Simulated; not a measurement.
# Gaps of armchair boron phosphide nanoribbons against width

Does the gap fall smoothly with the number N of dimer lines, or in families?

How it was computed: unnamed code, plane waves with PAW datasets, Fermi-Dirac smearing of 0.05 eV, hydrogen on the edges, 7 Å of vacuum, atoms and period relaxed under PBE; other functionals at the PBE geometry, HSE06 on a thin mesh without a band path.

Results:

| N | family | period (Å) | gap PBE (eV) | r2SCAN | HSE06 |
| --- | --- | --- | --- | --- | --- |
| 3 | 3p | 5.63 | 1.46 | 1.68 | 2.04 |
| 4 | 3p+1 | 5.60 | 1.71 | 1.91 | 2.28 |
| 5 | 3p+2 | 5.60 | 1.06 | - | - |
| 6 | 3p | 5.59 | 1.17 | - | - |
| 7 | 3p+1 | 5.58 | 1.36 | - | - |
| 8 | 3p+2 | 5.58 | 1.00 | - | - |
| 9 | 3p | 5.58 | 1.06 | - | - |
| 10 | 3p+1 | 5.58 | 1.19 | - | - |

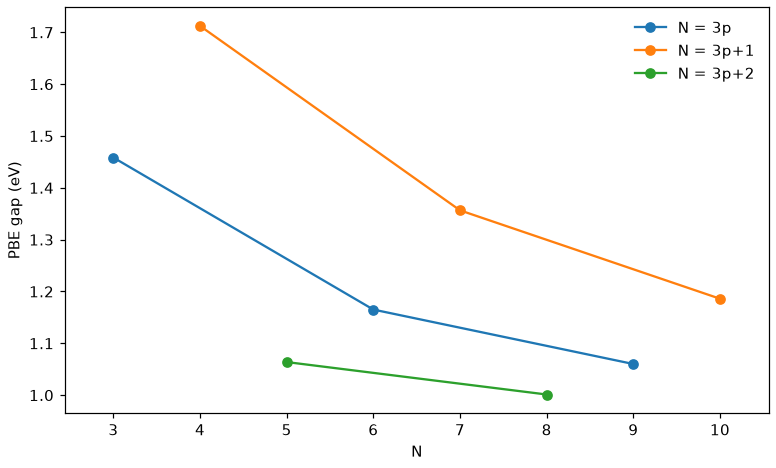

PBE gap against N, by family.

**Reading.** The PBE gap runs from 1.00 eV (N = 8) to 1.71 eV (N = 4). In the family 3p it goes from 1.46 eV at N = 3 to 1.06 eV at N = 9. In the family 3p+1 it goes from 1.71 eV at N = 4 to 1.19 eV at N = 10. In the family 3p+2 it goes from 1.06 eV at N = 5 to 1.00 eV at N = 8. The two unlike sites open a gap in the parent sheet, so no family closes; the order 3p+1 > 3p > 3p+2 of graphene ribbons shows in 2 of 2 complete triples. HSE06 widens the gap by a factor of 1.33 to 1.40.

Caveats: These are Kohn-Sham gaps of free ribbons; quasiparticle gaps are larger as a rule. No spin and no spin-orbit coupling. Runs on some systems are kept out of this data set and are not in the table, so it may lack members of the series.

Wall times in the study that this comes from, which may hold more runs than are used here, on shared hosts:

| run | level | formula | atoms | k-mesh | cutoff | hardware | runs | wall time |
| --- | --- | --- | --- | --- | --- | --- | --- | --- |
| cell relaxation | PBE | various | 10 to 24 | 1×1×15 | 420 eV | 4 threads of Arm Neoverse V1 | 5 | 13 to 60 s each |
| SCF, transmission, bands and DOS | PBE | B3P3H4 | 10 | 1×1×15 | 420 eV | 4 threads of Arm Neoverse V1 | 1 | 2.2 min |
| SCF and bands | r2SCAN | B3P3H4 | 10 | 1×1×11 | 500 eV | 4 threads of Arm Neoverse V1 | 1 | 22 s |
| SCF | HSE06 | B3P3H4 | 10 | 1×1×6 | 420 eV | 4 threads of Arm Neoverse V1 | 1 | 13 s |
| cell relaxation | PBE | BPH | 12 | 1×1×15 | 420 eV | 8 threads of AMD EPYC 9R14 (Zen 4) | 1 | 8.3 s |
| SCF, transmission, bands and DOS | PBE | BPH | 12 | 1×1×15 | 420 eV | 8 threads of AMD EPYC 9R14 (Zen 4) | 1 | 1.9 min |
| SCF and bands | r2SCAN | BPH | 12 | 1×1×11 | 500 eV | 8 threads of AMD EPYC 9R14 (Zen 4) | 1 | 12 s |
| SCF | HSE06 | BPH | 12 | 1×1×6 | 420 eV | 8 threads of AMD EPYC 9R14 (Zen 4) | 1 | 17 s |
| SCF, bands and DOS | PBE | various | 14 to 24 | 1×1×15 | 420 eV | 4 threads of Arm Neoverse V1 | 4 | 35 s to 2.5 min each |
| cell relaxation | PBE | B3P3H2 | 16 | 1×1×15 | 420 eV | 4 threads of Intel Xeon Platinum 8488C (Sapphire Rapids) | 1 | 18 s |
| SCF, bands and DOS | PBE | B3P3H2 | 16 | 1×1×15 | 420 eV | 4 threads of Intel Xeon Platinum 8488C (Sapphire Rapids) | 1 | 28 s |
| cell relaxation | PBE | B2P2H | 20 | 1×1×15 | 420 eV | 4 threads of Arm Neoverse N1 | 1 | 75 s |
| SCF, bands and DOS | PBE | B2P2H | 20 | 1×1×15 | 420 eV | 4 threads of Arm Neoverse N1 | 1 | 2.7 min |
